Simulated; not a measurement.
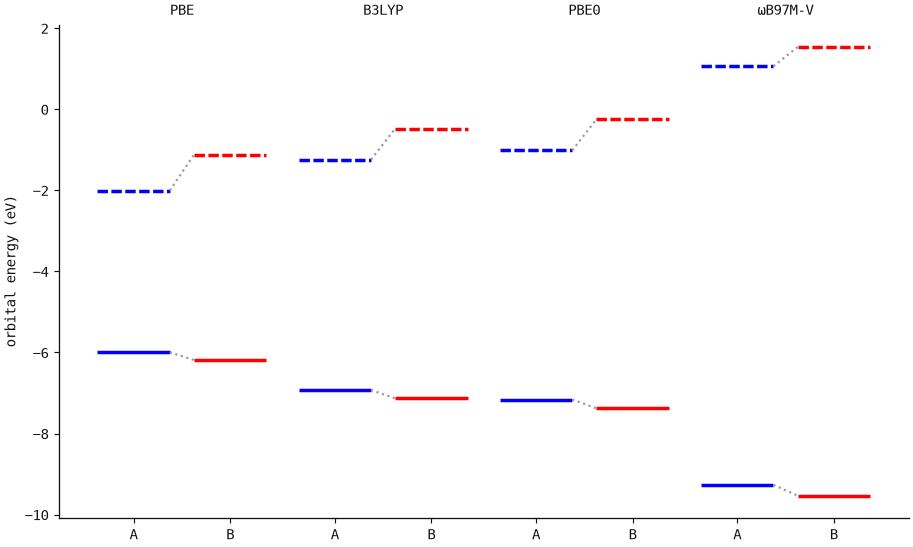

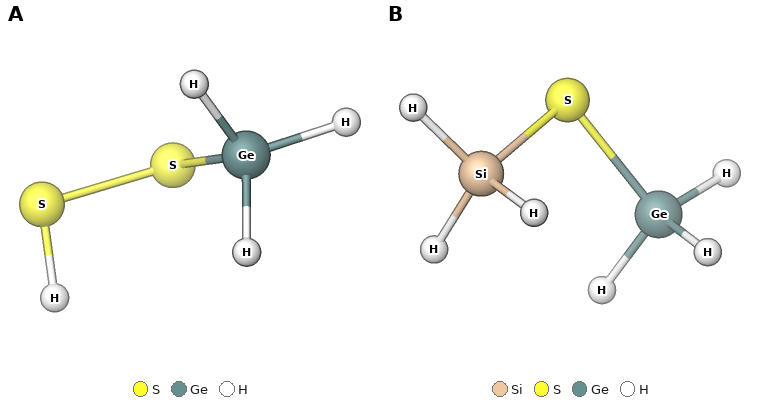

One change: A, GeH₄S₂ (SMILES S[S][GeH3]), becomes B, GeSiH₆S (SMILES [SiH3][S][GeH3]). SH on S is replaced by SiH₃. HOMO (solid) and LUMO (dashed) computed in def2-TZVPP at PBE0-D4/def2-TZVP geometries, both minima by their frequencies, gas phase. Empty levels above zero depend strongly on the basis.

What does the change do to HOMO and LUMO?

Answer. PBE: the HOMO falls by 0.19 eV, the LUMO rises by 0.88 eV, and the separation goes from 3.99 to 5.06 eV. B3LYP: the HOMO falls by 0.21 eV, the LUMO rises by 0.76 eV, and the separation goes from 5.69 to 6.66 eV. PBE0: the HOMO falls by 0.22 eV, the LUMO rises by 0.76 eV, and the separation goes from 6.15 to 7.13 eV. ωB97M-V: the HOMO falls by 0.27 eV, the LUMO rises by 0.47 eV, and the separation goes from 10.33 to 11.07 eV.

Do the functionals agree on the effect?

Answer. They agree on the direction for both levels; the HOMO shift lies between −0.27 and −0.19 eV and the LUMO shift between 0.47 and 0.88 eV, while the separations themselves differ by up to 6.3 eV between functionals.
